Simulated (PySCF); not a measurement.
# HOSSi (SMILES O[Si]=S) (doublet): what the fields show

Input

```
import pyscf.grad
from pyscf import gto, dft

system = gto.M(
    atom=[
    ('O', (1.455729, -1.776888, -0.340429)),
    ('S', (4.172242, -0.370469, 0.714372)),
    ('Si', (2.724245, -1.702669, 0.714214)),
    ('H', (1.416531, -1.098614, -1.028649)),
],
    spin=1,
    verbose=3,
    basis='def2-tzvpd',
    max_memory=3720,
)

mf = dft.UKS(system)
mf.xc = 'pbe0'
mf = mf.density_fit(auxbasis='def2-universal-jkfit')
mf.conv_tol = 1e-09
mf.grids.level = 3
mf.max_cycle = 100
mf.kernel()
if not mf.converged:
    mf = mf.newton().run(mf.mo_coeff, mf.mo_occ)
for _ in range(3):
    mo, _, stable, _ = mf.stability(return_status=True)
    if stable:
        break
    mf.kernel(mf.make_rdm1(mo, mf.mo_occ))

e_final = mf.e_tot
print(f'total energy: {e_final:.8f} hartree')
grad = mf.Gradients().kernel()
dip = mf.dip_moment()
pop, q = mf.mulliken_pop()
```

Command:

```sh
OMP_NUM_THREADS=2 python job.py
```

Geometry: PBE0-D4/def2-SVP.

Method: Gaussian-basis quantum chemistry of an isolated molecule with PySCF, energy and nuclear gradient, functional PBE0 (PySCF 2.14.0).

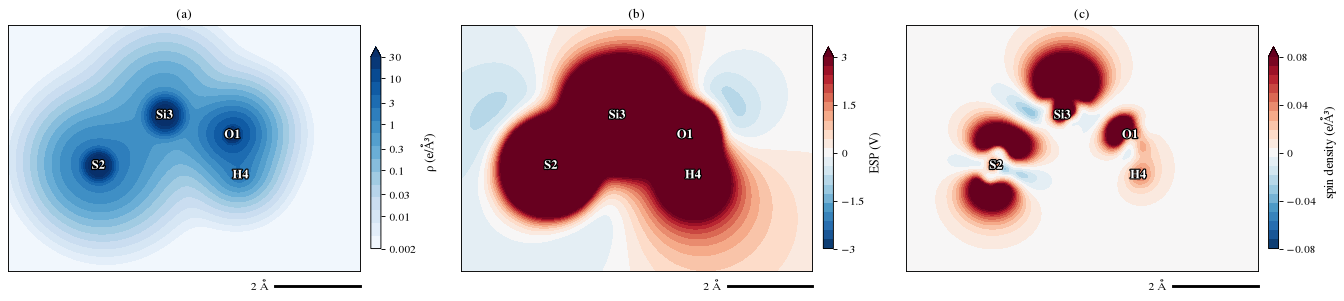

Figure 1. (a) electron density; (b) electrostatic potential; (c) spin density (α minus β) on the molecular plane.

Question: Interpret the plot.

Answer: The plane passes through O, S, Si and H nuclei. Si–O (1.65 Å): ρ at the midpoint is about 1.2 e/Å³. Si–S (1.97 Å): the density is about 1 e/Å³ at the midpoint. O–H (0.97 Å): the density is about 3.7 e/Å³ at the midpoint. The unpaired spin (1 electron) lies mostly on Si3 (about 0.7) and S2 (about 0.3), in electrons by Hirshfeld's partition. In this plane, outside the dense part of the molecule, the potential is most negative (−0.8 V) near O1.

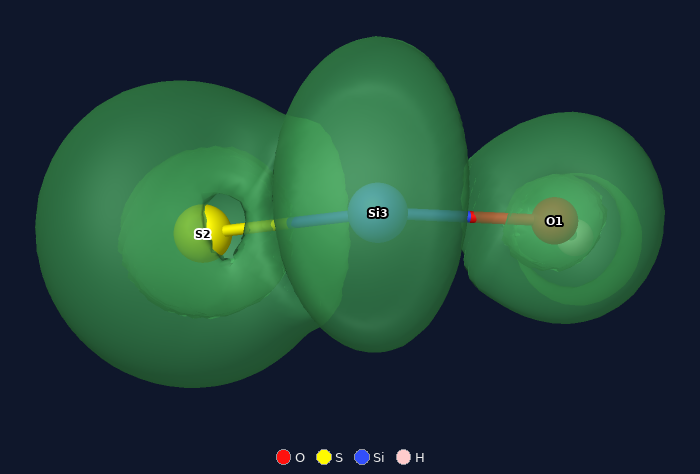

Figure 2. Isosurface of the electron localisation function at 0.75 (green), seen from one side. Only the valence region is drawn (cores and ρ < 0.01 e/Å³ removed).

Question: Describe the localisation domains.

Answer: The surface consists of one region on S in which the atom's valence shell and bonds are merged, one lobe on Si, pointing away from the bonds (non-bonding electrons) and one joined region spread over several atoms (H, O), in which their bonds and any lone pairs are merged.


Si–O (1.65 Å): the ELF peaks at about 0.85 between the atoms: a shared but strongly polarised pair. Si–S (1.97 Å): the ELF peaks at about 0.80 between the atoms: localised, covalent bonding.

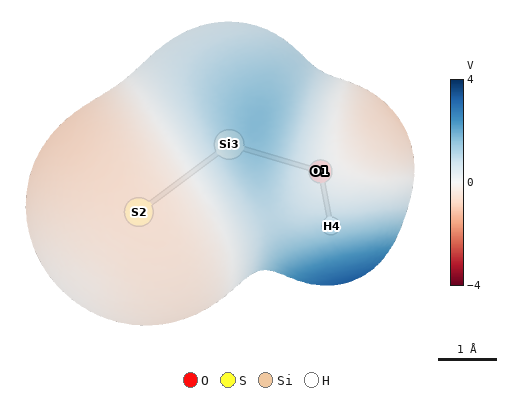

Figure 3. The electrostatic potential painted on the density surface at 0.002 e/bohr³, seen across its widest extent; red is negative and blue positive.

Question: Where is the surface potential most negative and most positive?

Answer: The most negative region (about −0.8 V) lies over S2, the most positive (about +3.1 V) over H4.

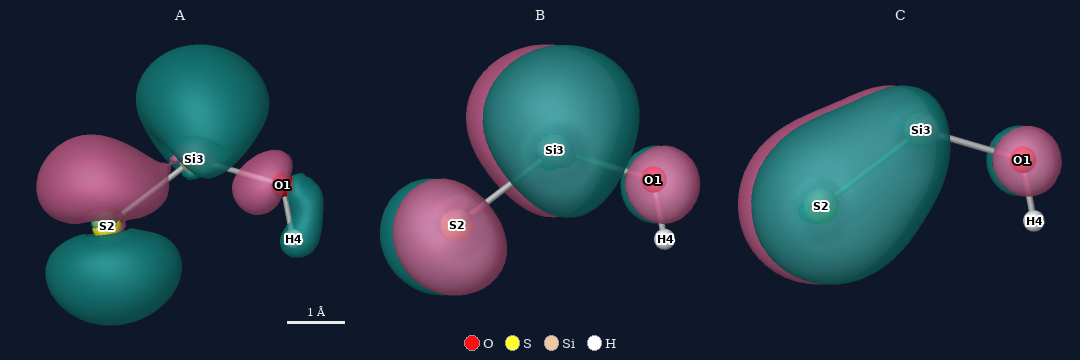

Figure 4. Three frontier orbitals at ±0.1 Å⁻³ᐟ² (teal and pink are the two phases), in no order.

Question: Which picture is the HOMO−1, the HOMO and the LUMO? All are α orbitals.

Answer: C is the HOMO−1 (α) (−7.99 eV). By Hirshfeld shares it lies mainly on S2 (about 75 %) and Si3 (about 20 %); it changes sign across the molecular plane (π type). A is the HOMO (α) (−7.20 eV). Its weight (Hirshfeld) is mainly on S2 (about 50 %) and Si3 (about 45 %); it is symmetric in the molecular plane (an in-plane orbital: σ, lone-pair or in-plane π type). B is the LUMO (α) (−2.03 eV). By Hirshfeld shares it lies mainly on Si3 (about 65 %), S2 (about 25 %) and O1 (about 10 %); it changes sign across the molecular plane (π type); π-antibonding (a node) across S2–Si3.

Question: What is the gap between the highest occupied and lowest empty α orbitals?

Answer: 5.17 eV between the orbital energies.

Run time: the PySCF run behind this (4 atoms in its input) took 1.9 min (wall time) on 2 threads of AMD EPYC (Zen 3). The host was shared with other jobs, which can slow a run.
